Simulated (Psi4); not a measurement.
# Energy and gradient calculation, with input and output: GeCl$_{2}$

System: GeCl$_{2}$.
Method: B3LYP/aug-cc-pVDZ, RKS (Psi4 1.11).

The run did not end well. The geometry comes from this level: PBE0-D4/def2-TZVP.

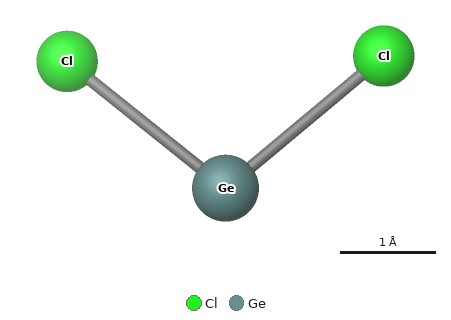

*The structure (ball-and-stick view, seen at a tilt). Sticks mark near contacts.*

Bond lengths as drawn: Cl–Ge 2.18 Å.

## Input file (job.json)
```
{
 "schema_name": "qcschema_input",
 "schema_version": 1,
 "molecule": {
  "schema_name": "qcschema_molecule",
  "schema_version": 2,
  "symbols": ["Cl", "Ge", "Cl"],
  "geometry": [-0.12362588, -3.17791463, 0.79886282, -0.79597154, 0.1269329, -1.57228993, 0.91959742, 3.05096283, 0.77340821],
  "molecular_charge": 0,
  "molecular_multiplicity": 1,
  "fix_symmetry": "c1"
 },
 "driver": "gradient",
 "model": {
  "method": "b3lyp",
  "basis": "aug-cc-pVDZ"
 },
 "keywords": {
  "puream": true,
  "e_convergence": 1e-09,
  "d_convergence": 1e-08,
  "scf_type": "pk",
  "dft_radial_points": 99,
  "dft_spherical_points": 590,
  "scf_properties": ["MAYER_INDICES", "QUADRUPOLE", "WIBERG_LOWDIN_INDICES"]
 }
}
```

Launched with:
```bash
psi4 --qcschema job.json -n 1 --memory 2200MB
```

## What the run reported

| quantity | value |
| --- | --- |
| outcome | stopped at the time limit |
| hardware | 1 thread of Intel Xeon @ 2.50GHz (Skylake/Cascade Lake), 189 GiB of memory available, shared host |
| wall time | 3.8 min |
| peak memory | 0.96 GiB |

The run was cut off by its time limit, so the output is incomplete.
